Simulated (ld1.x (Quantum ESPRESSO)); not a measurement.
# Pseudopotential generation for gold: TM, PBE

Task: generate the file, and judge it by its errors in other configurations, its logarithmic derivatives, its ghosts and its cutoff.

Program: ld1.x (Quantum ESPRESSO) 7.5. Reference atom: PBE, scalar-relativistic, spherical and spin-unpolarised. All values are calculated.

## Step 1: Starting point

Typed settings, in words:

| Quantity | Value |
| --- | --- |
| element | gold (Au, Z = 79) |
| type | norm-conserving Troullier–Martins (Kleinman–Bylander form) |
| frozen core | [Xe] 4f14 |
| valence charge | 11 |
| reference configuration | 5d10 6s1 6p0 |
| partial waves | 6s (bound): rc 2.40 bohr; 6p (bound, empty): rc 3.00 bohr; 5d (bound): rc 2.00 bohr |
| local potential | all-electron potential smoothed inside 1.70 bohr (lloc = -1) |
| core correction | Bessel-smoothed model core, default radius (core density twice the valence density) |

An earlier all-electron run gives the scale for the radii.

All-electron outer shells of the reference configuration (PBE, scalar-relativistic, ld1.x):

```
shell  level (eV)  outermost node (bohr)  outermost maximum (bohr)
   4f      -81.12                      –                      0.37
   5p      -59.78                   0.52                      0.96
   5d       -6.88                   0.56                      1.21
   6s       -5.76                   1.11                      2.32
   6p       -0.77                   1.32                      3.64
```

## Step 2: The generation run

Contents of Au.in:

```
 &input
   title='Au', zed=79., rel=1, dft='PBE', iswitch=3,
   config='[Xe] 4f14 5d10 6s1 6p0',
   nld=3, rlderiv=3.25, eminld=-3.0, emaxld=5.0, deld=0.02
 /
 &inputp
   pseudotype=2, tm=.true., lloc=-1, rcloc=1.70,
   nlcc=.true., new_core_ps=.true.,
   file_pseudopw='Au.UPF', file_wfcaegen='ae.wfc', file_wfcncgen='nc.wfc', file_beta='beta', file_chi='chi'
 /
3
6S  1  0   1.00   0.00  2.40  2.40  0.0
6P  2  1   0.00   0.00  3.00  3.00  0.0
5D  3  2  10.00   0.00  2.00  2.00  0.0
 &test
   configts(1)='5d10 6s1 6p0'
 /
```

On the command line:

```
$ ld1.x < Au.in > Au.out
```

The output, Au.out (without the banner and most projector matrices):

```text
     Program LD1 v.7.5
     --------------------------- All-electron run ----------------------------

     Au
     scalar relativistic calculation

     atomic number is 79.00
     dft =PBE   lsd =0 sic =0 latt =0  beta=0.20 tr2=1.0E-14
     Exchange-correlation= PBE
                           (   1   4   3   4   0   0   0)
     mesh =1279 r(mesh) = 100.03820 a.u. xmin = -7.00 dx = 0.01250
     1 Ry =  13.60569312 eV, c = 137.03599908

     n l     nl                  e(Ry)          e(Ha)          e(eV)
     1 0     1S 1( 2.00)     -5937.8510     -2968.9255    -80788.5789
     2 0     2S 1( 2.00)     -1047.6448      -523.8224    -14253.9334
     2 1     2P 1( 6.00)      -905.5357      -452.7678    -12320.4405
     3 0     3S 1( 2.00)      -247.2699      -123.6349     -3364.2783
     3 1     3P 1( 6.00)      -206.0597      -103.0298     -2803.5848
     4 0     4S 1( 2.00)       -53.6700       -26.8350      -730.2170
     4 1     4P 1( 6.00)       -40.1602       -20.0801      -546.4072
     3 2     3D 1(10.00)      -162.0868       -81.0434     -2205.3027
     5 0     5S 1( 2.00)        -7.9649        -3.9825      -108.3683
     5 1     5P 1( 6.00)        -4.3939        -2.1969       -59.7817
     4 2     4D 1(10.00)       -23.9531       -11.9765      -325.8979
     4 3     4F 1(14.00)        -5.9624        -2.9812       -81.1221
     5 2     5D 1(10.00)        -0.5054        -0.2527        -6.8769
     6 0     6S 1( 1.00)        -0.4235        -0.2117        -5.7619
     6 1     6P 1( 0.00)        -0.0566        -0.0283        -0.7702

     final scf error:  3.7E-15 reached in  36 iterations

     Etot =  -38023.750736 Ry,  -19011.875368 Ha, -517339.483893 eV

     Ekin =   42555.914499 Ry,   21277.957249 Ha,  579002.713236 eV
     Encl =  -94627.523971 Ry,  -47313.761986 Ha,-1287473.052139 eV
     Eh   =   14772.435361 Ry,    7386.217681 Ha,  200989.222207 eV
     Exc  =    -724.576625 Ry,    -362.288312 Ha,   -9858.367198 eV

     normalization and overlap integrals

     s(1S/1S) =  1.000000  <r> =   0.0169  <r2> =    0.0004  r(max) =   0.0104
     s(2S/2S) =  1.000000  <r> =   0.0711  <r2> =    0.0060  r(max) =   0.0604
     s(2P/2P) =  1.000000  <r> =   0.0642  <r2> =    0.0050  r(max) =   0.0501
     s(3S/3S) =  1.000000  <r> =   0.1838  <r2> =    0.0386  r(max) =   0.1704
     s(3P/3P) =  1.000000  <r> =   0.1851  <r2> =    0.0397  r(max) =   0.1683
     s(4S/4S) =  1.000000  <r> =   0.4070  <r2> =    0.1869  r(max) =   0.3841
     s(4P/4P) =  1.000000  <r> =   0.4335  <r2> =    0.2136  r(max) =   0.4038
     s(3D/3D) =  1.000000  <r> =   0.1677  <r2> =    0.0329  r(max) =   0.1378
     s(5S/5S) =  1.000000  <r> =   0.9270  <r2> =    0.9644  r(max) =   0.8441
     s(5P/5P) =  1.000000  <r> =   1.0731  <r2> =    1.3040  r(max) =   0.9565
     s(4D/4D) =  1.000000  <r> =   0.4584  <r2> =    0.2428  r(max) =   0.4088
     s(4F/4F) =  1.000000  <r> =   0.4987  <r2> =    0.3015  r(max) =   0.3746
     s(5D/5D) =  1.000000  <r> =   1.6193  <r2> =    3.1846  r(max) =   1.2129
     s(6S/6S) =  1.000000  <r> =   2.8675  <r2> =    9.5123  r(max) =   2.3234
     s(6P/6P) =  1.000000  <r> =   5.0740  <r2> =   31.4105  r(max) =   3.6439

     ------------------------ End of All-electron run ------------------------

     --------------------- Generating NC pseudopotential ---------------------

      Generating local potential from pseudized AE potential:
      Matching radius rcloc =   1.7000

      Local pseudo, rcloc= 1.700 Estimated cut-off energy=     8.86 Ry

      Computing core charge for nlcc:

       r > 1.02 : true rho core
      Core charge pseudized with two Bessel functions
      Integrated core pseudo-charge :  19.42

      Wfc   6S  rcut= 2.412  Using Troullier-Martins method

      Wfc   6P  rcut= 3.021  Using Troullier-Martins method

      Wfc   5D  rcut= 2.025  Using Troullier-Martins method

     ------------------- End of pseudopotential generation -------------------

     [... the all-electron block is printed once more ...]


     Computing logarithmic derivative in   3.23595
     Computing logarithmic derivative in   3.23595
     Computing the partial wave expansion
     R is outside the sphere for l=    0 j= 0.00
     R is outside the sphere for l=    1 j= 0.00
     R is outside the sphere for l=    2 j= 0.00

     ---------------------- Testing the pseudopotential ----------------------

     Au
     scalar relativistic calculation

     atomic number is 79.00   valence charge is 11.00
     dft =PBE   lsd =0 sic =0 latt =0  beta=0.20 tr2=1.0E-14
     mesh =1279 r(mesh) = 100.03820 xmin = -7.00 dx = 0.01250

     n l     nl             e AE (Ry)        e PS (Ry)    De AE-PS (Ry)
     3 2     5D   1(10.00)       -0.50544       -0.50545        0.00000
     1 0     6S   1( 1.00)       -0.42349       -0.42350        0.00000
     2 1     6P   1( 0.00)       -0.05661       -0.05661       -0.00000

     eps = 2.0E-15  iter =  6

     Etot =  -38023.750736 Ry,  -19011.875368 Ha, -517339.483893 eV
     Etotps =  -113.140497 Ry,     -56.570248 Ha,   -1539.354879 eV

     Ekin =      49.145939 Ry,      24.572969 Ha,     668.664560 eV
     Encl =    -162.809262 Ry,     -81.404631 Ha,   -2215.132857 eV
     Ehrt =      64.074883 Ry,      32.037441 Ha,     871.783189 eV
     Ecxc =     -60.688633 Ry,     -30.344317 Ha,    -825.710917 eV
     (Ecc =     -45.374293 Ry,     -22.687146 Ha,    -617.348703 eV)
     Epseu=      -2.863423 Ry,      -1.431712 Ha,     -38.958855 eV

     ---------------------- End of pseudopotential test ----------------------
```

Run time: 3.1 s. Hardware: 1 thread of Neoverse-V1, shared host. This counts the later configuration tests of the new file too.

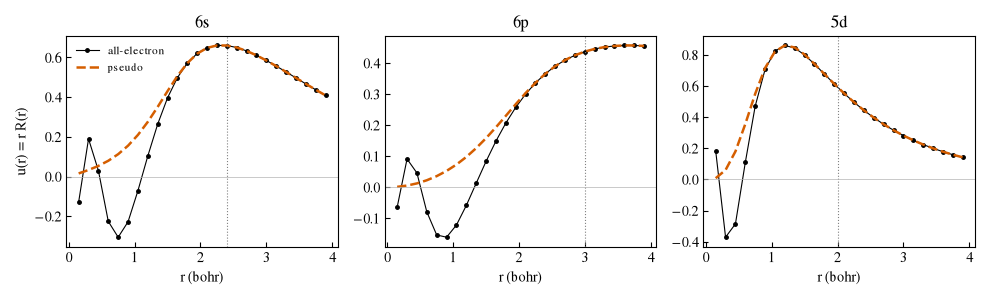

All-electron and pseudo partial waves (6s, 6p, 5d), with the matching radii dotted. The curves join 26 sampled radii, too few to resolve the innermost nodes.

(Continued in part 2 of 2.)
